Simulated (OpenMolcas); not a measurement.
**Run report: CH2F2, excited-state calculation (part 1 of 3)**

The run: excited-state calculation of CH2F2, SMILES FCF. Method and program: MC-PDFT (ftrevPBE)/ANO-RCC-VDZP, DKH2 (OpenMolcas 26.06).

The geometry comes from this level: PBE0-D4/def2-TZVP.

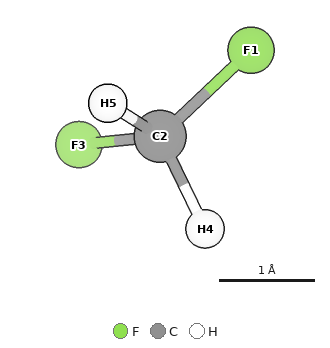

*The input geometry (ball-and-stick view, seen at a tilt; atoms are numbered from 1 in the order of the input).*

Bond lengths as drawn: C–F 1.35 Å and C–H 1.09 Å.

Input file:
```
* CH2F2 MC-PDFT
&GATEWAY
Coord
5
angstrom
F       -1.073300       0.191200       0.698300
C        0.010100      -0.016900      -0.082300
F        1.090500      -0.179200       0.713200
H       -0.142700      -0.932900      -0.659500
H        0.165300       0.864200      -0.711100
Basis=ANO-RCC-VDZP
Group=NoSym
RICD
&SEWARD
&RASSCF
FileOrb=$CurrDir/step2.RasOrb
Spin=1
Nactel=2 0 0
Inactive=12
Ras2=2
CIRoot=3 3 1
OrbListing=Few
CMSI
&MCPDFT
KSDFT=FT:revPBE
MSPDFT
Lambda=0.25
```

Command:
```bash
export MOLCAS_MEM=1860
pymolcas step10.inp > step10.log
```

Log:
```
--- Start Module: gateway ---

                                              &GATEWAY

                       available to each process: 1.9 GB of memory, 1 thread

++    Symmetry information:
      ---------------------

                    Character Table for C1

                             E
                    a        1  x, y, xy, Rz, z, xz, Ry, yz, Rx, I
--

++    Basis set information:
      ----------------------

      Basis set label: F.ANO-RCC...3S2P1D.

      Electronic valence basis set:
      ------------------
      Associated Effective Charge   9.000000 au
      Associated Actual Charge      9.000000 au
      Nuclear Model: Point charge

      Shell  nPrim  nBasis  Cartesian Spherical Contaminant
         s      14       3        X
         p       9       2        X
         d       4       1                 X

      Basis set label: C.ANO-RCC...3S2P1D.

      Electronic valence basis set:
      ------------------
      Associated Effective Charge   6.000000 au
      Associated Actual Charge      6.000000 au
      Nuclear Model: Point charge

      Shell  nPrim  nBasis  Cartesian Spherical Contaminant
         s      14       3        X
         p       9       2        X
         d       4       1                 X

      Basis set label: F.ANO-RCC...3S2P1D.

      Electronic valence basis set:
      ------------------
      Associated Effective Charge   9.000000 au
      Associated Actual Charge      9.000000 au
      Nuclear Model: Point charge

      Shell  nPrim  nBasis  Cartesian Spherical Contaminant
         s      14       3        X
         p       9       2        X
         d       4       1                 X

      Basis set label: H.ANO-RCC...2S1P.

      Electronic valence basis set:
      ------------------
      Associated Effective Charge   1.000000 au
      Associated Actual Charge      1.000000 au
      Nuclear Model: Point charge

      Shell  nPrim  nBasis  Cartesian Spherical Contaminant
         s       8       2        X
         p       4       1        X
--

++    Molecular structure info:
      -------------------------

                    ************************************************
                    **** Cartesian Coordinates / bohr, angstrom ****
                    ************************************************

     Center  Label                x              y              z                     x              y              z
        1      F1              -2.028243       0.361316       1.319596             -1.073300       0.191200       0.698300
        2      C2               0.019086      -0.031936      -0.155524              0.010100      -0.016900      -0.082300
        3      F3               2.060746      -0.338639       1.347753              1.090500      -0.179200       0.713200
        4      H4              -0.269664      -1.762926      -1.246274             -0.142700      -0.932900      -0.659500
        5      H5               0.312372       1.633101      -1.343784              0.165300       0.864200      -0.711100

                    ***************************************
                    *    InterNuclear Distances / bohr    *
                    ***************************************

               1 F1            2 C2            3 F3            4 H4            5 H5
    1 F1       0.000000
    2 C2       2.553857        0.000000
    3 F3       4.148562        2.553876        0.000000
    4 H4       3.766788        2.066261        3.766747        0.000000
    5 H5       3.766897        2.066477        3.766822        3.446922        0.000000

                    *******************************************
                    *    InterNuclear Distances / angstrom    *
                    *******************************************

               1 F1            2 C2            3 F3            4 H4            5 H5
    1 F1       0.000000
    2 C2       1.351443        0.000000
    3 F3       2.195324        1.351453        0.000000
    4 H4       1.993298        1.093418        1.993277        0.000000
    5 H5       1.993356        1.093533        1.993316        1.824033        0.000000

                    **************************************
                    *    Valence Bond Angles / degree    *
                    **************************************
                          Atom centers                 Phi
                      1 F1       2 C2       3 F3       108.63
                      1 F1       2 C2       4 H4       108.78
                      1 F1       2 C2       5 H5       108.77
                      3 F3       2 C2       4 H4       108.77
                      3 F3       2 C2       5 H5       108.77
                      4 H4       2 C2       5 H5       113.03
--

            Nuclear Potential Energy             77.46821051 au

--- Stop Module: gateway /rc=_RC_ALL_IS_WELL_ ---

--- Start Module: seward ---

                                              &SEWARD

                       available to each process: 1.9 GB of memory, 1 thread

               SEWARD will generate:
                  Multipole Moment integrals up to order  2
                  Kinetic Energy integrals
                  Nuclear Attraction integrals (point charge)
                  One-Electron Hamiltonian integrals
                  Velocity integrals
                  Relativistic Douglas-Kroll-Hess integrals:
                    - Parametrization         : EXP
                    - DKH order of Hamiltonian: 2
                    - DKH order of Properties : 0
                         - multipole moment operators
                         - electric potential operators
                         - contact operators
                  Orbital angular momentum around (  0.0171  -0.0016   0.8882 )
                  Velocity quadrupole around (  0.0171  -0.0016   0.8882 )
                  Atomic mean-field integrals
                  RI decomposed two-electron repulsion integrals stored Cholesky style
                   - acCD auxiliary basis
                   - CD Threshold:   1.00E-04

                   Integrals are discarded if absolute value <: 1.00E-14
                   Integral cutoff threshold is set to       <: 1.00E-16

            Nuclear Potential Energy             77.46821051 au

      Basis set specifications :
      Symmetry species         a
      Basis functions           52

--- Stop Module: seward /rc=_RC_ALL_IS_WELL_ ---

--- Start Module: rasscf ---

                                              &RASSCF

                       available to each process: 1.9 GB of memory, 1 thread

      Header of the ONEINT file:
      --------------------------

      OrdInt status: non-squared

      Cartesian coordinates in angstrom:
      -----------------------------------------------------
      No.  Label        X            Y            Z
      -----------------------------------------------------
       1   F1        -1.07330000   0.19120000   0.69830000
       2   C2         0.01010000  -0.01690000  -0.08230000
       3   F3         1.09050000  -0.17920000   0.71320000
       4   H4        -0.14270000  -0.93290000  -0.65950000
       5   H5         0.16530000   0.86420000  -0.71110000
      -----------------------------------------------------
      Nuclear repulsion energy =   77.46821051

++    Wave function specifications:
      -----------------------------

      Number of closed shell electrons          24
      Number of electrons in active shells       2
      Max number of holes in RAS1 space          0
      Max nr of electrons in RAS3 space          0
      Number of inactive orbitals               12
      Number of active orbitals                  2
      Number of secondary orbitals              38
      Spin quantum number                      0.0
      State symmetry                             1
--

++    Orbital specifications:
      -----------------------

      Symmetry species                           1
                                                 a
      Frozen orbitals                            0
      Inactive orbitals                         12
      Active orbitals                            2
      RAS1 orbitals                              0
      RAS2 orbitals                              2
      RAS3 orbitals                              0
      Secondary orbitals                        38
      Deleted orbitals                           0
      Number of basis functions                 52
--

++    CI expansion specifications:
      ----------------------------

      Number of CSFs                             3
      Number of spin combinations                3
      Number of determinants                     4
      Number of root(s) required                 3
      Root chosen for geometry opt.              3
      CI roots used                              1     2     3
      weights                                0.333 0.333 0.333
      highest root included in the CI            3
      max. size of the explicit Hamiltonian      3
--

++    Optimization specifications:
      ----------------------------

      RASSCF algorithm: LK RI/DF
      Maximum number of macro iterations       200
      Maximum number of SX iterations          100
      Threshold for RASSCF energy            1.000E-08
      Threshold for max MO rotation          1.000E-01
      Threshold for max BLB element          1.000E-04
      Level shift parameter                  5.000E-01
      Make Quasi-Newton update
--

      The MO-coefficients are taken from the file:
      step2.RasOrb
      Title: RASSCF average (pseudo-natural) orbitals

      Total molecular charge    0.00

      ************************************************************************************************************************
      *                                            Wave function control section                                             *
      ************************************************************************************************************************

                                         RASSCF iterations: Energy and convergence statistics
                                         ----------------------------------------------------

          iter iter root      energy       change     param      element    value   shift minimum  type update hh:mm:ss
 Nr of preliminary CI iterations:   1
        1   1    3    0  -237.74022602    0.00E+00   4.39E-06    7  16 1  4.91E-06   0.14   0.00    SX    NO    0:00:00
        2   1    3    0  -237.74022602   -1.97E-10   2.49E-06   12  17 1  2.11E-06   0.14   0.00    SX    NO    0:00:00
        3   1    3    0  -237.74022602   -5.41E-11  -1.43E-06   10  25 1  1.10E-06   0.14   0.00    SX    NO    0:00:00
        4   1    3    0  -237.74022602   -2.01E-11  -1.34E-06   11  13 1 -9.59E-07   0.14   0.00    SX    NO    0:00:00
      Convergence after  4 iterations
        5   1    3    0  -237.74022602   -9.32E-12  -1.34E-06   11  13 1 -6.02E-07   0.14   0.00    SX    NO    0:00:00

    CMS INTERMEDIATE-STATE OPTIMIZATION
     START MATRIX          XMS INTERMEDIATE STATES
     OPT ALGO                               NEWTON
     Q_a-a THRESHOLD                      1.00E-08
     GRAD  THRESHOLD                      1.00E-10
     MAX CYCLES                                100
     MIN CYCLES                                  5
 =======================================================================
      Cycle       Q_a-a        Difference  # Pos.     Largest    Step
                                           Hessian    Gradient   Scaled
 -----------------------------------------------------------------------
         0      1.93312546     0.00E+000      0     0.0000E+000   1.0
         1      1.93312546     3.66E-009      0     3.6944E-005   1.0
         2      1.93312546     6.66E-016      0     1.9345E-012   1.0
         3      1.93312546    -1.55E-015      0     2.8072E-016   1.0
         4      1.93312546     8.88E-016      0     7.0810E-016   1.0
         5      1.93312546    -6.66E-016      0     4.0464E-016   1.0
    CONVERGENCE REACHED
 =======================================================================

 =======================================================================

           Do_Rotate.txt is found in scratch directory.
           Following properties are for CMS intermediate states.

 =======================================================================

      ************************************************************************************************************************
                                                      Wave function printout:
                       occupation of active orbitals, and spin coupling of open shells (u,d: Spin up or down)
      ************************************************************************************************************************

      Note: transformation to natural orbitals
      has been made, which may change the order of the CSFs.

      printout of CI-coefficients larger than  0.05 for root  1
      energy=    -238.171794
      conf/sym  11     Coeff  Weight
             1  20   0.14712 0.02165
             2  ud  -0.50095 0.25096
             3  02   0.85288 0.72740

      printout of CI-coefficients larger than  0.05 for root  2
      energy=    -237.778125
      conf/sym  11     Coeff  Weight
             1  20  -0.50095 0.25096
             2  ud   0.70575 0.49809
             3  02   0.50095 0.25096

      printout of CI-coefficients larger than  0.05 for root  3
      energy=    -237.270759
      conf/sym  11     Coeff  Weight
             1  20   0.85288 0.72740
             2  ud   0.50095 0.25096
             3  02   0.14712 0.02165

      Natural orbitals and occupation numbers for root  1
      sym 1:  -0.000000   2.000000

      Natural orbitals and occupation numbers for root  2
      sym 1:   1.000000   1.000000

      Natural orbitals and occupation numbers for root  3
      sym 1:   2.000000   0.000000

      ************************************************************************************************************************
      *                                                    Final results                                                     *
      ************************************************************************************************************************
```

Cost: the OpenMolcas run behind this (5 atoms in its input) took 3.3 s of wall time on one thread of Intel Xeon 6975P-C (Granite Rapids). The host was shared with other jobs, which can slow a run.
